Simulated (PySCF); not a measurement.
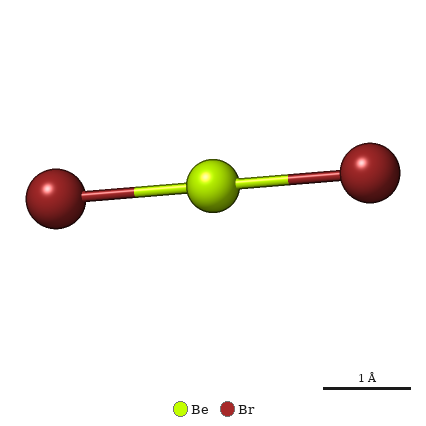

The picture shows a molecular structure as a ball-and-stick model.

The computed structure is the end point of a B3LYP/def2-TZVP optimisation.

**Which formula does it have?**

BeBr2, 3 atoms: 1 beryllium and 2 bromine.

**Which point group does it belong to?**

D∞h.

**Count the bonded pairs by element.**

2 Be–Br. Sticks follow a distance rule.

The parts below concern this one geometry. Atoms keep their numbers from picture to picture.

Shape

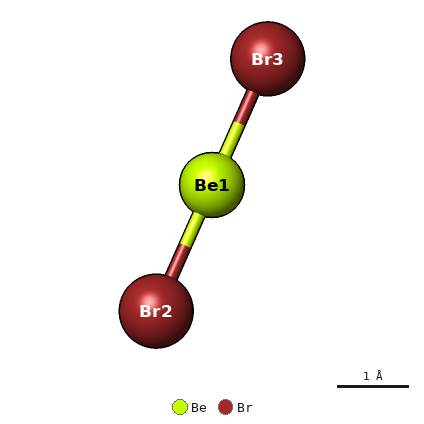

Numbered structure.

**What is the geometry at Be1?**

Be1 has 2 neighbours (Br2 at 1.96, Br3 at 1.96 Å); the arrangement is linear.

Vibrations

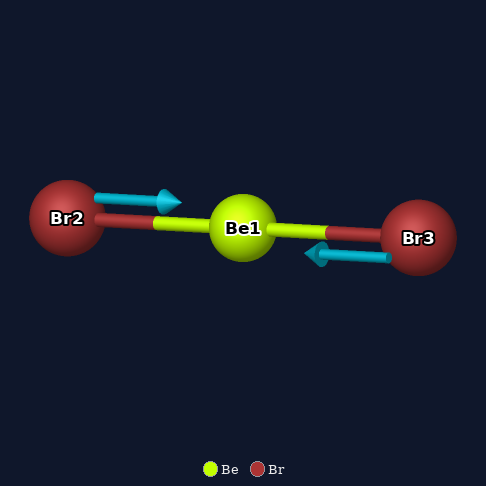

The arrows show one normal mode. Harmonic vibrations computed with RKS-based B3LYP, Be def2-TZVP, Br def2-TZVP; non-relativistic; density fitting (PySCF 2.14.0) at a stationary point of the same level.

**What kind of motion is it?**

Mostly in-phase stretching of 2 Be–Br bonds.

**At what wavenumber does it lie?**

237 cm⁻¹, symmetry σg+ in D∞h, infrared intensity 0.0 km/mol; it is mode 3 of 4 counted from the lowest.

Thermal motion

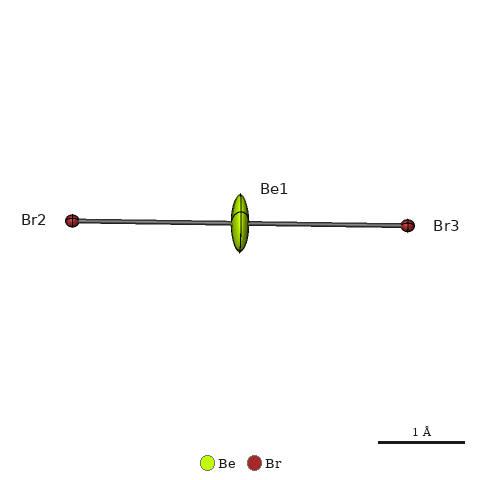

Displacement ellipsoids at the 50 % level, enlarged 1.5 times, from the internal vibrations of the free molecule (harmonic, no overall translation or rotation; no half-axis is drawn under 0.075 Å). Vibrations computed with RKS-based B3LYP, Be def2-TZVP, Br def2-TZVP; non-relativistic; density fitting (PySCF 2.14.0). Temperature: 400 K.

**Which atom has the largest mean-square displacement?**

Be1, with U_eq = 0.0152 Å².

List U_eq and the three principal root-mean-square amplitudes for each kind of atom.

```
    atom  U_eq (Å²)   rms amplitudes (Å)
     Be1     0.0152  0.044, 0.148, 0.148
Br2, Br3    0.00042  0.008, 0.008, 0.034
```

Charges

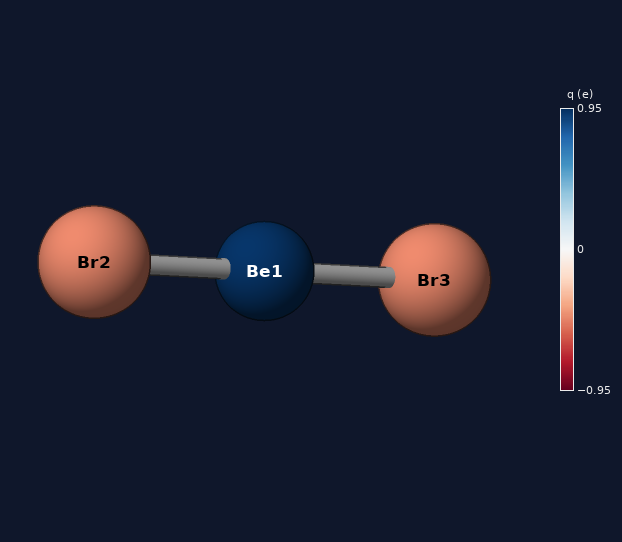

Atoms are coloured by their atomic polar tensor charges. Properties computed with RKS-based B3LYP, Be def2-TZVP, Br def2-TZVP; non-relativistic; density fitting (PySCF 2.14.0).

Give the atomic polar tensor charges atom by atom.

| atom | value (e) |
| --- | --- |
| Be1 | 0.93 |
| Br2 | −0.47 |
| Br3 | −0.47 |

Time and hardware: the PySCF run behind this (3 atoms in its input) took 12 s of wall time on 4 threads of Arm Neoverse V1. The host was shared with other jobs.
